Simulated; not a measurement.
**CH5Ge: geometry relaxation**

System: CH5Ge, multiplicity 2, SMILES [CH3][GeH2].
Method: HF/3-21G, UHF.

The geometry comes from this level: PBE0-D4/def2-TZVP.

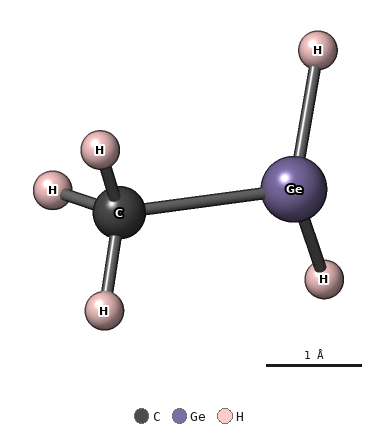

Figure 1. The structure as given in the input (ball-and-stick view, seen at a tilt). Sticks mark near contacts. Bond lengths as drawn: C–Ge 1.96 Å, C–H 1.09 Å and Ge–H 1.55 Å.

## The input
```yaml
crystal:
  periodic: [false, false, false]
  atoms:
    - {symbol: C, position_ang: [-0.247600, -0.809300, -0.206400]}
    - {symbol: Ge, position_ang: [0.396000, 0.824800, 0.663000]}
    - {symbol: H, position_ang: [-1.153200, -1.166400, 0.283800]}
    - {symbol: H, position_ang: [0.513100, -1.588100, -0.157000]}
    - {symbol: H, position_ang: [-0.473200, -0.603400, -1.255600]}
    - {symbol: H, position_ang: [-0.673100, 1.940800, 0.621200]}
    - {symbol: H, position_ang: [1.699200, 1.333700, 0.005300]}
basis:
  gaussian:
    orbitals: 3-21G.json
magnetization:
  spin_polarized: true
  initial_magnetization: 1
hamiltonian:
  xc: hf
relax:
  f_tol: 0.002
output: {orbitals: {seedname: orbitals}}
```

Run on 1 thread of AMD EPYC (Zen 5), 16 GiB of memory available, shared host.

Launched with:
```bash
dft run job.yaml --threads 1 --pin off --max-ram 3480MiB --events-out events.jsonl --progress --plain --runs-dir runs
```

## Output
```
The last accepted step is kept in runs//last_step.txt (removed where the run ends without a failure and the disk answers)
Functional definition: HF
  name "HF"
  exchange = exact_x
  correlation = 0
459 factors; integrals over basis functions are off by at most 5.6e-4 eV
mean field evaluation 1: about -57302.9193 eV, gradient 1.2e1 eV
mean field evaluation 2: about -57302.9205 eV, gradient 1.2e1 eV
mean field evaluation 4: about -57303.8097 eV, gradient 1.3e0 eV
mean field evaluation 8: about -57303.8309 eV, gradient 4.2e-3 eV
mean field -57303.83090812 eV, -2105.8769439418 hartree, gradient 2.1e-5 eV, S^2 0.752736; 0 other end points of the search recorded, 0 dependent functions left out
the calculation of the forces begins
reference -57303.83090812 eV, -2105.8769439418 hartree; 22, 21 occupied and 20, 21 virtual orbitals, 459 factors
relax step   1: F+E_penalty+E_count = -57303.83090812 eV  Δ(F+E_penalty+E_count) = +0.000e0 eV  max|allowed force component| = 2.538e-1 eV/Å  Δτ_max = 0.0000 Å  (28 SCF iters, accepted)
these checks for a lower state are left out or cut short: starts, cluster_reference, orbital_swaps, neighbouring_geometries, increment
459 factors; integrals over basis functions are off by at most 5.6e-4 eV
mean field -57303.83775345 eV, -2105.8771955029 hartree, gradient 1.8e-5 eV, S^2 0.753027; 0 other end points of the search recorded, 0 dependent functions left out
the calculation of the forces begins
reference -57303.83775345 eV, -2105.8771955029 hartree; 22, 21 occupied and 20, 21 virtual orbitals, 459 factors
relax step   2: F+E_penalty+E_count = -57303.83775345 eV  Δ(F+E_penalty+E_count) = -6.845e-3 eV  max|allowed force component| = 1.179e-1 eV/Å  Δτ_max = 0.0374 Å  (26 SCF iters, accepted)
these checks for a lower state are left out or cut short: starts, cluster_reference, orbital_swaps, neighbouring_geometries, increment
459 factors; integrals over basis functions are off by at most 5.7e-4 eV
mean field evaluation 16: about -57303.8373 eV, gradient 2.7e-1 eV
mean field -57303.83845301 eV, -2105.8772212114 hartree, gradient 2.9e-5 eV, S^2 0.752944; 0 other end points of the search recorded, 0 dependent functions left out
the calculation of the forces begins
reference -57303.83845301 eV, -2105.8772212114 hartree; 22, 21 occupied and 20, 21 virtual orbitals, 459 factors
relax step   3: F+E_penalty+E_count = -57303.83845301 eV  Δ(F+E_penalty+E_count) = -6.996e-4 eV  max|allowed force component| = 3.055e-2 eV/Å  Δτ_max = 0.0067 Å  (26 SCF iters, accepted)
these checks for a lower state are left out or cut short: starts, cluster_reference, orbital_swaps, neighbouring_geometries, increment
459 factors; integrals over basis functions are off by at most 5.7e-4 eV
mean field -57303.83850095 eV, -2105.8772229733 hartree, gradient 2.8e-5 eV, S^2 0.752956; 0 other end points of the search recorded, 0 dependent functions left out
the calculation of the forces begins
reference -57303.83850095 eV, -2105.8772229733 hartree; 22, 21 occupied and 20, 21 virtual orbitals, 459 factors
relax step   4: F+E_penalty+E_count = -57303.83850095 eV  Δ(F+E_penalty+E_count) = -4.794e-5 eV  max|allowed force component| = 7.543e-3 eV/Å  Δτ_max = 0.0017 Å  (25 SCF iters, accepted)
these checks for a lower state are left out or cut short: starts, cluster_reference, orbital_swaps, neighbouring_geometries, increment
459 factors; integrals over basis functions are off by at most 5.7e-4 eV
mean field -57303.83850353 eV, -2105.8772230678 hartree, gradient 2.8e-5 eV, S^2 0.752961; 0 other end points of the search recorded, 0 dependent functions left out
the calculation of the forces begins
reference -57303.83850353 eV, -2105.8772230678 hartree; 22, 21 occupied and 20, 21 virtual orbitals, 459 factors
relax step   5: F+E_penalty+E_count = -57303.83850353 eV  Δ(F+E_penalty+E_count) = -2.572e-6 eV  max|allowed force component| = 1.428e-3 eV/Å  Δτ_max = 0.0005 Å  (26 SCF iters, accepted)
459 factors; integrals over basis functions are off by at most 5.7e-4 eV
mean field evaluation 32: about -57303.8385 eV, gradient 2.8e-5 eV
```

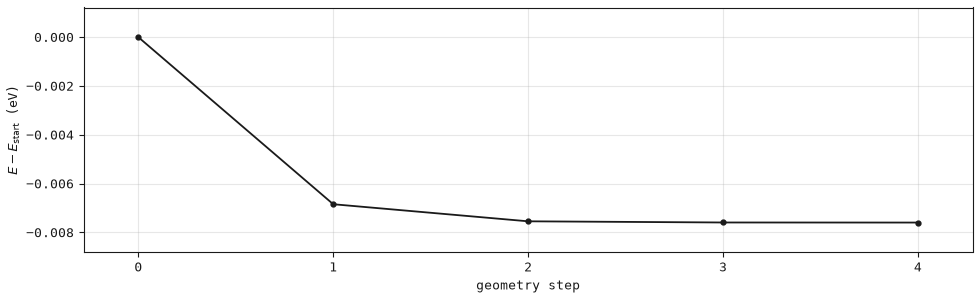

Figure 2. Progress of the relaxation, step by step (the first geometry is step 0 here and step 1 in the log).

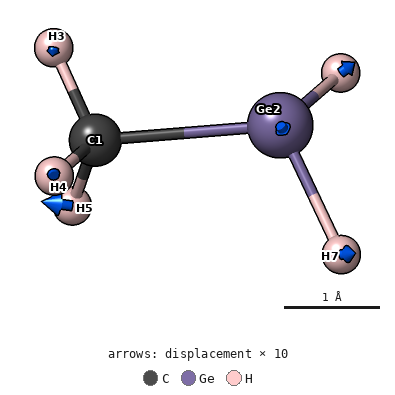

Figure 3. The starting structure with the displacements as blue arrows, magnified 10 times (ball-and-stick view, seen at a tilt). The two geometries are laid on each other by the best rigid fit. The largest move after the best rigid fit is that of H5, 0.035 Å. By element the largest moves are H 0.035 Å, Ge 0.017 Å, C 0.007 Å. Among the contacts that change: C1–Ge2 1.960 → 1.968 Å, C1–H3 1.090 → 1.083 Å. Over 4 geometry steps the energy falls by 0.008 eV. The largest force component goes from 0.25 to 0.0014 eV/Å. (Atoms are counted from 1 in the order of the input.)

```
mean field -57303.83850353 eV, -2105.8772230678 hartree, gradient 2.8e-5 eV, S^2 0.752961; 1 other end points of the search recorded, 0 dependent functions left out
the calculation of the forces begins
reference -57303.83850353 eV, -2105.8772230678 hartree; 22, 21 occupied and 20, 21 virtual orbitals, 459 factors
Total energy: -57303.83850353 eV, -2105.8772230678 hartree
Atom 0 at    -0.249248    -0.808283    -0.213474 Å, force    -0.000640    -0.001072    -0.001145 eV/Å
Atom 1 at     0.396537     0.837426     0.651605 Å, force     0.000886     0.001428     0.000663 eV/Å
Atom 2 at    -1.145513    -1.168443     0.277292 Å, force    -0.000400    -0.000138     0.000382 eV/Å
Atom 3 at     0.502582    -1.586415    -0.157516 Å, force     0.000266    -0.000415     0.000473 eV/Å
Atom 4 at    -0.481771    -0.637078    -1.259335 Å, force     0.000063     0.000053    -0.000602 eV/Å
Atom 5 at    -0.672391     1.952058     0.638120 Å, force     0.000016    -0.000016     0.000226 eV/Å
Atom 6 at     1.711004     1.342835     0.017608 Å, force    -0.000191     0.000158     0.000002 eV/Å
Dipole moment:    -0.035774    -0.130897    -0.008740 e Å
```

## Trajectory as extended XYZ (Å, eV, eV/Å), 5 frames, from step=1 to step=5
```
7
Properties=species:S:1:pos:R:3:forces:R:3 step=1 energy=-57303.83091
C    -0.2476   -0.8093   -0.2064   -0.0726  -0.1396  -0.1181
Ge    0.3960    0.8248    0.6630    0.0554   0.2154   0.0011
H    -1.1532   -1.1664    0.2838    0.2155   0.0079  -0.1731
H     0.5131   -1.5881   -0.1570   -0.2384   0.1208  -0.0517
H    -0.4732   -0.6034   -1.2556    0.0228  -0.1792   0.2538
H    -0.6731    1.9408    0.6212   -0.0065  -0.0095   0.0482
H     1.6992    1.3337    0.0053    0.0239  -0.0158   0.0398
7
Properties=species:S:1:pos:R:3:forces:R:3 step=2 energy=-57303.83775
C    -0.2485   -0.8075   -0.2112   -0.0435  -0.0461  -0.1179
Ge    0.3968    0.8422    0.6481    0.0016  -0.0253   0.0336
H    -1.1462   -1.1717    0.2761    0.0308   0.0375   0.0152
H     0.5015   -1.5889   -0.1593    0.0008   0.0435   0.0231
H    -0.4830   -0.6393   -1.2595    0.0198   0.0041   0.0690
H    -0.6768    1.9548    0.6411    0.0358  -0.0172  -0.0217
H     1.7174    1.3425    0.0189   -0.0452   0.0035  -0.0014
7
Properties=species:S:1:pos:R:3:forces:R:3 step=3 energy=-57303.83845
C    -0.2489   -0.8074   -0.2130   -0.0154  -0.0260  -0.0306
Ge    0.3968    0.8376    0.6530   -0.0020   0.0057  -0.0150
H    -1.1454   -1.1685    0.2772    0.0068   0.0043   0.0032
H     0.5026   -1.5862   -0.1581   -0.0017   0.0063   0.0058
H    -0.4825   -0.6381   -1.2598    0.0105   0.0108   0.0280
H    -0.6725    1.9521    0.6375    0.0030  -0.0012   0.0039
H     1.7111    1.3426    0.0176   -0.0013   0.0002   0.0047
7
Properties=species:S:1:pos:R:3:forces:R:3 step=4 energy=-57303.83850
C    -0.2492   -0.8082   -0.2132   -0.0039  -0.0067  -0.0075
Ge    0.3965    0.8373    0.6519    0.0018   0.0053   0.0005
H    -1.1456   -1.1687    0.2773    0.0020   0.0010   0.0008
H     0.5026   -1.5865   -0.1578   -0.0008   0.0015   0.0019
H    -0.4818   -0.6367   -1.2591    0.0010   0.0002   0.0025
H    -0.6723    1.9521    0.6377   -0.0002  -0.0007   0.0011
H     1.7109    1.3428    0.0176    0.0001  -0.0007   0.0007
7
Properties=species:S:1:pos:R:3:forces:R:3 step=5 energy=-57303.83850
C    -0.2492   -0.8083   -0.2135   -0.0006  -0.0011  -0.0011
Ge    0.3965    0.8374    0.6516    0.0009   0.0014   0.0007
H    -1.1455   -1.1684    0.2773   -0.0004  -0.0001   0.0004
H     0.5026   -1.5864   -0.1575    0.0003  -0.0004   0.0005
H    -0.4818   -0.6371   -1.2593    0.0001   0.0001  -0.0006
H    -0.6724    1.9521    0.6381    0.0000   0.0000   0.0002
H     1.7110    1.3428    0.0176   -0.0002   0.0002   0.0000
```

## Summary

- outcome: converged
- total energy: −2105.877223 hartree
- basis functions: 42
- largest force: 0.002 eV/Å
- ⟨S²⟩: 0.753
- SCF solution under orbital rotations: stable
- HOMO (either spin): −8.26 eV
- LUMO (either spin): 1.40 eV
- dipole moment: 0.65 D
- wall time: 1.1 s
- peak memory: 0.11 GiB
